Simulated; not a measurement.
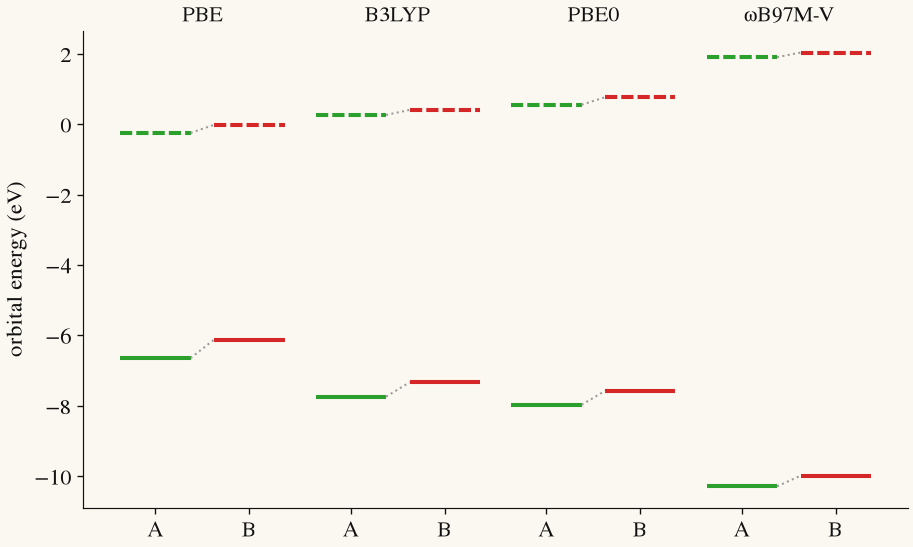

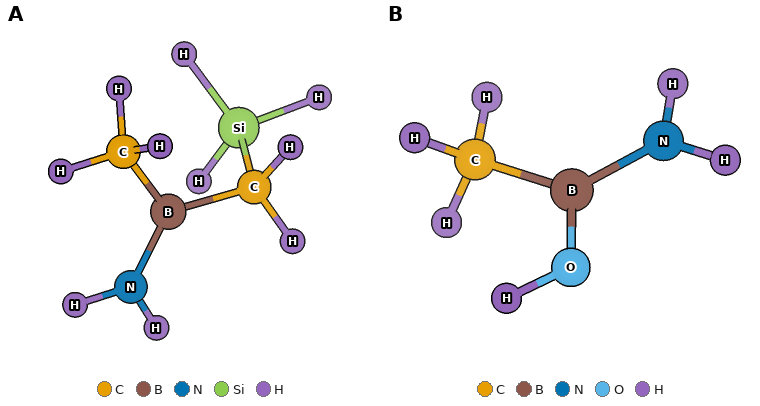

One change: A, C₂H₁₀BNSi (SMILES CB(N)C[SiH3]), becomes B, CH₆BNO (SMILES CB(N)O). CH₅Si (bound through C) on B is replaced by OH. HOMO (solid) and LUMO (dashed) computed in def2-TZVPP at PBE0-D4/def2-TZVP geometries, both minima by their frequencies, gas phase. Empty levels above zero depend strongly on the basis.

What does the change do to HOMO and LUMO?

Answer. PBE: the HOMO rises by 0.53 eV, the LUMO rises by 0.23 eV, and the separation goes from 6.39 to 6.10 eV. B3LYP: the HOMO rises by 0.41 eV, the LUMO rises by 0.14 eV, and the separation goes from 8.00 to 7.74 eV. PBE0: the HOMO rises by 0.39 eV, the LUMO rises by 0.21 eV, and the separation goes from 8.52 to 8.34 eV. ωB97M-V: the HOMO rises by 0.30 eV, the LUMO rises by 0.13 eV, and the separation goes from 12.19 to 12.02 eV.

Do the functionals agree on the effect?

Answer. They agree on the direction for both levels; the HOMO shift lies between 0.30 and 0.53 eV and the LUMO shift between 0.13 and 0.23 eV, while the separations themselves differ by up to 5.9 eV between functionals.

Known limits of this run: one conformer of each flexible molecule.
